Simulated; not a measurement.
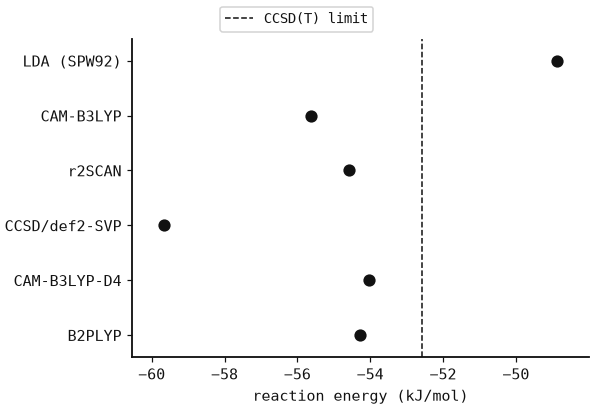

Electronic reaction energy of AlNH₄SO ([NH2][Al]([OH])[SH]) + HF (F) → AlNH₃SF ([NH2][Al]([F])[SH]) + H₂O (O) (SMILES in brackets) at several levels (functionals in def2-TZVPP unless a basis is named), isolated molecules at PBE0-D4 triple-zeta geometries, minima by their frequencies, no zero-point or thermal terms. The line is frozen-core CCSD(T) at the basis limit (MP2 extrapolated from triple and quadruple zeta, plus CCSD(T) less MP2 in a smaller set). B2PLYP holds a correlation term that converges slowly with the basis, so part of the distance to the limit is basis error. No dispersion term is added to CAM-B3LYP, r2SCAN and B2PLYP. The distance of CCSD/def2-SVP to the limit includes basis error.

**What range do the values span, the line included?**

From −59.7 kJ/mol (CCSD/def2-SVP) to −48.9 kJ/mol (LDA (SPW92)).

**Which level comes closest to the line (CCSD(T) limit), and which misses most?**

Closest CAM-B3LYP-D4 (−54.0 kJ/mol), against −52.6 kJ/mol; farthest CCSD/def2-SVP (−59.7 kJ/mol).
